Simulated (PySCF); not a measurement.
**C6H18N2Si (SMILES CCCN(C)[SiH2]N(C)C): density, localisation and related maps**

| atom | x (Å) | y (Å) | z (Å) |
| --- | --- | --- | --- |
| C | 2.6331 | 1.0955 | -0.0015 |
| C | 2.8373 | -0.4008 | 0.1600 |
| C | 1.6781 | -1.1057 | 0.8637 |
| N | 0.3880 | -0.9119 | 0.2379 |
| C | 0.2571 | -1.4348 | -1.1001 |
| Si | -1.0408 | -0.5367 | 1.1481 |
| N | -2.0657 | 0.4898 | 0.2015 |
| C | -1.5621 | 1.7094 | -0.3759 |
| C | -3.4950 | 0.3435 | 0.1304 |
| H | 3.5071 | 1.5752 | -0.4672 |
| H | 1.7575 | 1.3085 | -0.6332 |
| H | 2.4609 | 1.5831 | 0.9718 |
| H | 3.7522 | -0.6005 | 0.7431 |
| H | 3.0125 | -0.8625 | -0.8269 |
| H | 1.6133 | -0.7306 | 1.8992 |
| H | 1.9187 | -2.1870 | 0.9411 |
| H | 0.4889 | -2.5176 | -1.1547 |
| H | 0.9211 | -0.9188 | -1.8170 |
| H | -0.7738 | -1.2893 | -1.4567 |
| H | -0.5143 | 0.0496 | 2.4242 |
| H | -1.9261 | -1.7011 | 1.4861 |
| H | -0.4637 | 1.7306 | -0.3222 |
| H | -1.8436 | 1.7954 | -1.4430 |
| H | -1.9458 | 2.6134 | 0.1384 |
| H | -4.0335 | 1.1380 | 0.6852 |
| H | -3.8499 | 0.3831 | -0.9177 |
| H | -3.8056 | -0.6242 | 0.5512 |

Geometry: PBE0-D3(BJ)/def2-SVP.

Method: PBE0/pcSseg-1, SCF density, gas phase, non-relativistic in PySCF 2.14.0.

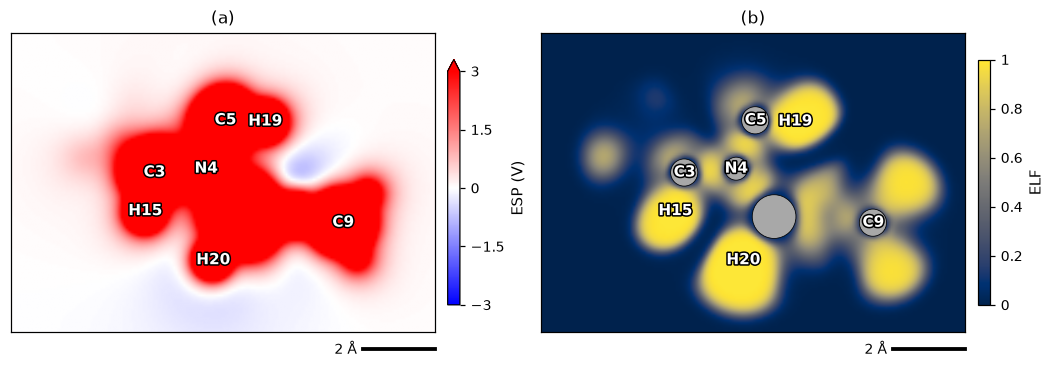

Figure 1. (a) electrostatic potential; (b) ELF on the plane of atoms N4, C5 and H19. Grey discs cover the atomic cores in the ELF map.

Q: What do the fields say about this system?

A: The plane passes through C, N and H nuclei. C–N (1.45 Å): the ELF peaks at about 0.90 between the atoms; a shared electron pair. C–H (1.10 Å): the ELF climbs to about 1 towards the hydrogen, as it does in any bond to H: an ordinary covalent bond to hydrogen. In this plane, outside the dense part of the molecule, the potential is most negative (−0.7 V) near N7, which lies off the plane.

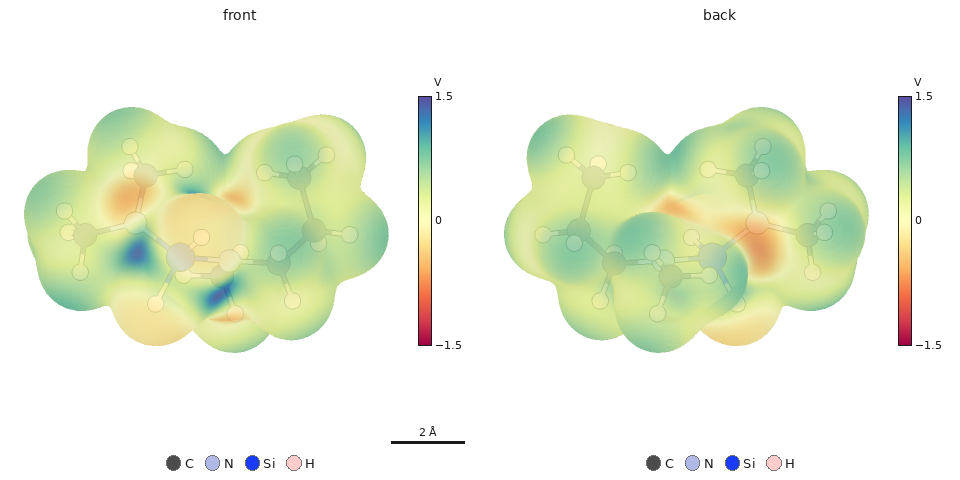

Figure 2. The molecular electrostatic potential painted on the density surface at 0.004 e/bohr³, seen from the front and from behind; red is negative and blue positive.

Q: Which sites attract a positive test charge, and which a negative one?

A: A positive charge is drawn to the negative regions and a negative charge to the positive ones. The most negative region (about −0.6 V) lies over N7, the most positive (about +1.1 V) over Si6.

Timing: the PBE0/pcSseg-1 NMR shielding run behind this (27 atoms in its input) took 87 s of wall time on one thread of Intel Xeon Platinum 8488C, with a peak memory of 1.2 GiB. The host was shared, so the time is rough.
